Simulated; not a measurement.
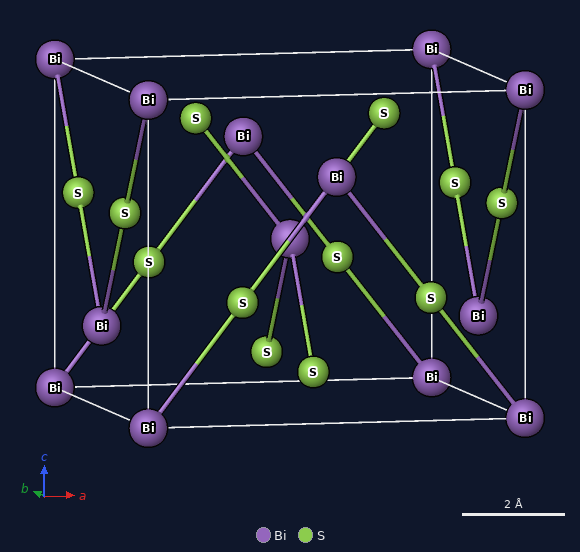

A crystal of BiS₂ (a generated structure, set up in I4_1/amd) (coarse preliminary run), before the relaxation. The picture is a ball-and-stick view of the conventional cell (2 times the calculation's cell), seen slightly off an axis. Lengths and directions refer to the drawn axes.

Method: DFT PBE, scalar-relativistic, plane waves, PAW.

The input:
```yaml
crystal:
  lattice:
    - [-3.8368944, 3.8368944, 3.26178192]
    - [3.8368944, -3.8368944, 3.26178192]
    - [3.8368944, 3.8368944, -3.26178192]
  atoms:
    - { symbol: Bi, position: [0.75, 0.25, 0.5] }
    - { symbol: Bi, position: [0.0, 0.0, 0.0] }
    - { symbol: S, position: [0.875, 0.625, 0.25] }
    - { symbol: S, position: [0.375, 0.625, 0.75] }
    - { symbol: S, position: [0.375, 0.625, 0.25] }
    - { symbol: S, position: [0.375, 0.125, 0.75] }
basis:
  ecutwfc: 420
kpoints:
  mp_grid: { grid: [4, 4, 4] }
hamiltonian:
  xc: pbe
scf:
  occupations: { method: gaussian, width: 0.1 }
  lower_state_search: "off"
output:
  forces: true
  stress: true
  eigenvalues: true
relax:
  adjacent_minimum: "off"
  f_tol: 0.04
  max_steps: 70
  cell: { stress_tol: 0.4 }
```

Launched with:
```bash
dft run input.yaml --threads 1 --pin off --max-ram 2560MiB --backend cpu --events-out ev --progress --plain --runs-dir out
```

### What does the optimiser find from here?

No atom moves by more than 0.005 Å relative to the cell. The drawn cell changes as follows: a = b 7.674 → 6.687 Å (−12.9 %), c 6.524 → 6.102 Å (−6.5 %); the volume changes by −29.0 %. Some distances before and after: S3–S5 3.166 → 2.813 Å, Bi1–S3 3.109 → 2.834 Å. Bond angles that change, for instance: S3–Bi1–S4 76.2° → 72.3°, S3–Bi1–S5 128.3° → 130.7°. The space group stays I4_1/amd (No. 141). The energy falls by 347 meV per atom in 5 accepted moves (7 points after the start). All forces vanish by symmetry, so only the cell relaxes. Pressure: −9.46 GPa at the start and −0.01 GPa at the end. The line search rejected the trial step at point 5 of the run. At 1 point the geometry stayed and the basis and grid were re-selected for the new cell (energy shift of 0.6 meV per atom at most each time).

Step by step:

```tsv
step	E − E(0), meV/atom	pressure, GPa	volume, Å³/atom	note
0	0.00	-9.46	32.013	
1	-190.19	-7.67	28.721	
2	-315.41	-3.34	25.381	
3	-336.17	1.55	22.934	
4	-344.89	0.35	22.987	
5	-339.96	0.36	22.161	rejected
6	-348.00	0.00	22.733	
7	-347.37	-0.01	22.733	same geometry, new basis
```

Final geometry:

```xyz
6
Lattice="-3.3433 3.3433 3.0508 3.3433 -3.3433 3.0508 3.3433 3.3433 -3.0508" Properties=species:S:1:pos:R:3 pbc="T T T"
Bi    0.0000    3.3433    1.5254
Bi    3.3433    3.3433    3.0508
S     0.0000    1.6716    3.8134
S     3.3433    1.6716    0.7627
S     1.6716    0.0000    2.2881
S     1.6716    3.3433   -0.7627
```

The end point in the same view:

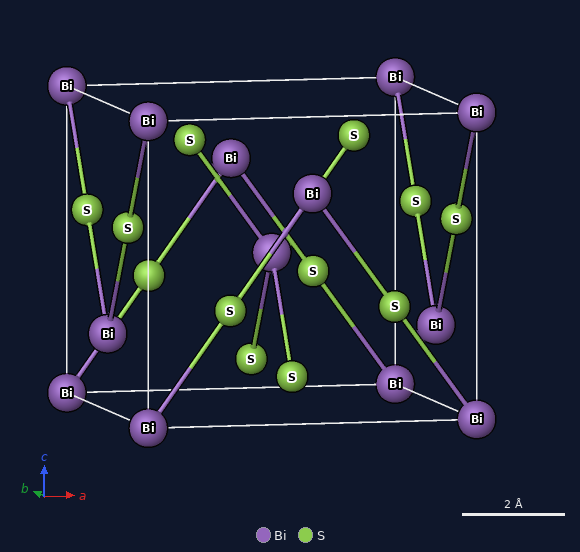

Run time: the PBE cell relaxation behind this (6 atoms in its input) took 44 s of wall time on one thread of Intel Xeon at 2.7 GHz, with a peak memory of 0.48 GiB. The host was shared, so the time is rough. The program was a development build.
